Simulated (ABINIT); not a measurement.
Optical-spectrum calculation, with input and output: RbP$_{2}$ (part 1 of 2)

- system: RbP$_{2}$ (P4/mmm, 3 atoms in the cell)
- method: Kohn-Sham DFT of a periodic cell, RPBE, SG15 NC PBE v1.2, no spin polarisation (ABINIT 10.8.3)

The structure was built on a prototype by a generator; it need not be a known phase.

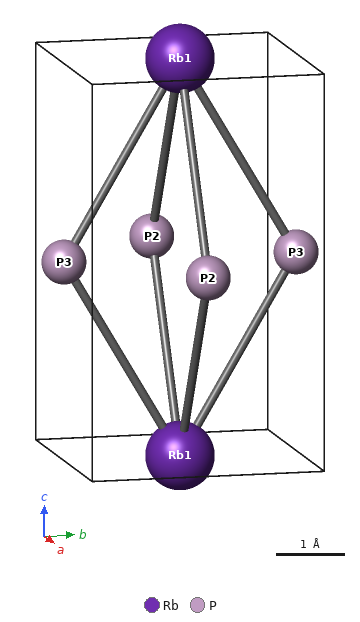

**Figure 1.** The structure (ball-and-stick view of the cell of the calculation, seen slightly off an axis; atoms are numbered from 1 in the order of the input). An atom can appear more than once, as a periodic image.

Summary

```tsv
quantity	value
outcome	converged
space group (tolerance 0.01 Å)	P4/mmm (123)
electrons treated	19
free energy	−1025.3963 eV
pressure	0.01 GPa
largest force (length of the vector)	under 0.001 eV/Å
hardware	1 thread of Arm Neoverse V1, 24 GiB of memory available, shared host
wall time	2.1 min
peak memory	0.55 GiB
```

Points of doubt noted for this run: no intraband term.

Input
```
# Datasets
ndtset 3

# Pseudopotentials
pp_dirpath "./"
pseudos "Rb_ONCV_PBE-1.2.upf, P_ONCV_PBE-1.2.upf"

# Structure
acell 3.52156796 3.52156796 5.95018893 Angstrom
rprim
     1.0000000000     0.0000000000     0.0000000000
     0.0000000000     1.0000000000     0.0000000000
     0.0000000000     0.0000000000     1.0000000000
ntypat 2
znucl 37 15
natom 3
typat 1 2 2
chkprim 0
chksymtnons 0
tolsym 1.0e-6
xred
            1/2            1/2            0.0
            0.0            1/2            1/2
            1/2            0.0            1/2

# Plane-wave basis
ecut 30.0
ecutsm 0.5

# k points
ngkpt 8 8 6
nshiftk 1
shiftk 0.5 0.5 0.5
istwfk *1

# Exchange and correlation
ixc 15

# Bands and occupations
occopt 3
tsmear 0.00183747

# SCF cycle
nstep 80

# Output
iomode 3
prteig 0
prtebands 0

# Dataset 1: ground state
nband1 14
tolvrs1 1.0e-12
prtden1 1
prtwf1 0
kptopt1 1

# Dataset 2: empty bands at fixed density
iscf2 -3
getden2 1
nband2 20
nbdbuf2 4
tolwfr2 1.0e-12
nstep2 120
prtden2 0
kptopt2 1

# Dataset 3: wave functions and velocity matrix elements in the full zone
optdriver3 8
wfk_task3 "wfk_optics_fullbz"
getwfk3 2
nband3 16
kptopt3 1
prtevk3 1
inclvkb3 2
```

File optic.abi
```
&FILES
 ddkfile_1 = 'runo_DS3_1_EVK.nc',
 ddkfile_2 = 'runo_DS3_2_EVK.nc',
 ddkfile_3 = 'runo_DS3_3_EVK.nc',
 wfkfile = 'runo_DS3_WFK.nc'
/
&PARAMETERS
 broadening = 0.005512,
 domega = 0.002,
 maxomega = 0.8,
 scissor = 0.000000,
 tolerance = 0.002
/
&COMPUTATIONS
 num_lin_comp = 2,
 lin_comp = 11,33,
 num_nonlin_comp = 0
/
```

Command:
```bash
abinit run.abi > log 2>&1
optic optic.abi > optic.log 2>&1
```

Log
```
.Version 10.8.3 of ABINIT
 DATASET    1 : space group P4/m m m (#123); Bravais tP (primitive tetrag.)
================================================================================
 Values of the parameters that define the memory need for DATASET  1.
     intxc =       0    ionmov =       0      iscf =       7    lmnmax =       6
     lnmax =       6     mgfft =      60  mpssoang =       3    mqgrid =    3001
     natom =       3  nloc_mem =       1    nspden =       1   nspinor =       1
    nsppol =       1      nsym =      16    n1xccc =       0    ntypat =       2
    occopt =       3   xclevel =       2
       mpw =        3927          nfft =       77760          nkpt =          30
================================================================================
================================================================================

 DATASET    2 : space group P4/m m m (#123); Bravais tP (primitive tetrag.)
================================================================================
 Values of the parameters that define the memory need for DATASET  2.
     intxc =       0    ionmov =       0      iscf =      -3    lmnmax =       6
     lnmax =       6     mgfft =      60  mpssoang =       3    mqgrid =    3001
     natom =       3  nloc_mem =       1    nspden =       1   nspinor =       1
    nsppol =       1      nsym =      16    n1xccc =       0    ntypat =       2
    occopt =       3   xclevel =       2
       mpw =        3927          nfft =       77760          nkpt =          30
================================================================================
================================================================================

 DATASET    3 : space group P4/m m m (#123); Bravais tP (primitive tetrag.)
================================================================================
 Values of the parameters that define the memory need for DATASET  3.
     intxc =       0    ionmov =       0      iscf =       7    lmnmax =       6
     lnmax =       6     mgfft =      60  mpssoang =       3    mqgrid =    3001
     natom =       3  nloc_mem =       1    nspden =       1   nspinor =       1
    nsppol =       1      nsym =      16    n1xccc =       0    ntypat =       2
    occopt =       3   xclevel =       2
       mpw =        3927          nfft =       77760          nkpt =          30
================================================================================
================================================================================

--------------------------------------------------------------------------------
------------- Echo of variables that govern the present computation ------------
--------------------------------------------------------------------------------
 -outvars: echo values of preprocessed input variables --------
            acell      6.6547989782E+00  6.6547989782E+00  1.1244227475E+01 Bohr
              amu      8.54678000E+01  3.09737620E+01
          chkprim           0
      chksymtnons           0
             ecut      3.00000000E+01 Hartree
           ecutsm      5.00000000E-01 Hartree
           getden1          0
           getden2          1
           getden3          0
           getwfk1          0
           getwfk2          0
           getwfk3          2
             iscf1          7
             iscf2         -3
             iscf3          7
              ixc          15
           jdtset        1    2    3
         kptrlatt        8    0    0      0    8    0      0    0    6
          kptrlen      5.32383918E+01
            natom           3
            nband1         14
            nband2         20
            nband3         16
           nbdbuf1          0
           nbdbuf2          4
           nbdbuf3          0
           ndtset           3
            ngfft          36      36      60
             nkpt          30
            nstep1         80
            nstep2        120
            nstep3         80
             nsym          16
           ntypat           2
           occopt           3
        optdriver1          0
        optdriver2          0
        optdriver3          8
           prtden1          1
           prtden2          0
           prtden3          1
        prtebands           0
           prteig           0
           prtevk1          0
           prtevk2          0
           prtevk3          1
            prtwf1          0
            prtwf2          1
            prtwf3          1
           shiftk      5.00000000E-01  5.00000000E-01  5.00000000E-01
          spgroup         123
           tolsym      1.00000000E-06
           tolvrs1     1.00000000E-12
           tolvrs2     0.00000000E+00
           tolvrs3     0.00000000E+00
           tolwfr1     0.00000000E+00
           tolwfr2     1.00000000E-12
           tolwfr3     0.00000000E+00
           tsmear      1.83747000E-03 Hartree
            typat      1  2  2
         wfk_task1          0
         wfk_task2          0
         wfk_task3          7
           xangst      1.7607839800E+00  1.7607839800E+00  0.0000000000E+00
                       0.0000000000E+00  1.7607839800E+00  2.9750944650E+00
                       1.7607839800E+00  0.0000000000E+00  2.9750944650E+00
            xcart      3.3273994891E+00  3.3273994891E+00  0.0000000000E+00
                       0.0000000000E+00  3.3273994891E+00  5.6221137376E+00
                       3.3273994891E+00  0.0000000000E+00  5.6221137376E+00
             xred      5.0000000000E-01  5.0000000000E-01  0.0000000000E+00
                       0.0000000000E+00  5.0000000000E-01  5.0000000000E-01
                       5.0000000000E-01  0.0000000000E+00  5.0000000000E-01
            znucl       37.00000   15.00000

================================================================================

 chkinp: Checking input parameters for consistency, jdtset=   1.

 chkinp: Checking input parameters for consistency, jdtset=   2.

 chkinp: Checking input parameters for consistency, jdtset=   3.

================================================================================
== DATASET  1 ==================================================================

--- !DatasetInfo
iteration_state: {dtset: 1, }
dimensions: {natom: 3, nkpt: 30, mband: 14, nsppol: 1, nspinor: 1, nspden: 1, mpw: 3927, }
cutoff_energies: {ecut:  30.0, pawecutdg:  -1.0, }
electrons: {nelect:   1.90000000E+01, charge:   0.00000000E+00, occopt:   3.00000000E+00, tsmear:   1.83747000E-03, }
meta: {optdriver: 0, ionmov: 0, optcell: 0, iscf: 7, paral_kgb: 0, }
...

 Exchange-correlation functional for the present dataset will be:
  GGA: RPBE functional - ixc=15
  Hammer, L. B. Hansen, and J. K. Norskov, PRB 59, 7413 (1999)

 Real(R)+Recip(G) space primitive vectors, cartesian coordinates (Bohr,Bohr^-1):
 R(1)=  6.6547990  0.0000000  0.0000000  G(1)=  0.1502675  0.0000000  0.0000000
 R(2)=  0.0000000  6.6547990  0.0000000  G(2)=  0.0000000  0.1502675  0.0000000
 R(3)=  0.0000000  0.0000000 11.2442275  G(3)=  0.0000000  0.0000000  0.0889345
 Unit cell volume ucvol=  4.9796579E+02 bohr^3
 Angles (23,13,12)=  9.00000000E+01  9.00000000E+01  9.00000000E+01 degrees

 getcut: wavevector=  0.0000  0.0000  0.0000  ngfft=  36  36  60
         ecut(hartree)=     30.000   => boxcut(ratio)=   2.16419

--- Pseudopotential description ------------------------------------------------
- pspini: atom type   1  psp file is ./Rb_ONCV_PBE-1.2.upf
  37.00000   9.00000  150105                  znucl, zion, pspdat
12 -101130 2 -1 602                           pspcod,pspxc,lmax,lloc,mmax
     nproj     2     2     2

- pspini: atom type   2  psp file is ./P_ONCV_PBE-1.2.upf
  15.00000   5.00000  150415                  znucl, zion, pspdat
12 -101130 1 -1 602                           pspcod,pspxc,lmax,lloc,mmax
     nproj     2     2     0

   5.39483324E+02                                ecore*ucvol(ha*bohr**3)
--------------------------------------------------------------------------------

================================================================================

--- !BeginCycle
iteration_state: {dtset: 1, }
solver: {iscf: 7, nstep: 80, nline: 4, wfoptalg: 0, }
tolerances: {tolvrs: 1.00E-12, }
...

     iter   Etot(hartree)      deltaE(h)  residm     vres2
 ETOT  1  -37.656671284674    -3.766E+01 3.910E-02 2.113E+02
 ETOT  2  -37.681451411506    -2.478E-02 4.510E-03 2.816E+01
 ETOT  3  -37.682482690448    -1.031E-03 8.076E-03 3.126E+00
 ETOT  4  -37.682599741422    -1.171E-04 9.372E-04 4.032E-01
 ETOT  5  -37.682616434613    -1.669E-05 6.360E-04 1.920E-02
 ETOT  6  -37.682617172080    -7.375E-07 4.341E-04 9.319E-04
 ETOT  7  -37.682617204944    -3.286E-08 2.875E-04 6.799E-05
 ETOT  8  -37.682617207742    -2.798E-09 1.301E-04 9.984E-07
 ETOT  9  -37.682617207798    -5.599E-11 6.944E-05 2.190E-08
 ETOT 10  -37.682617207799    -6.395E-13 3.902E-05 1.374E-09
 ETOT 11  -37.682617207799    -3.553E-14 1.529E-05 8.679E-11
 ETOT 12  -37.682617207799    -1.634E-13 1.818E-05 1.318E-12
 ETOT 13  -37.682617207799     2.842E-13 1.292E-05 1.769E-14

 At SCF step   13       vres2   =  1.77E-14 < tolvrs=  1.00E-12 =>converged.

 Cartesian components of stress tensor (hartree/bohr^3)
  sigma(1 1)=  2.76593717E-06  sigma(3 2)=  0.00000000E+00
  sigma(2 2)=  2.76593717E-06  sigma(3 1)=  0.00000000E+00
  sigma(3 3)= -6.75954726E-06  sigma(2 1)=  0.00000000E+00
```
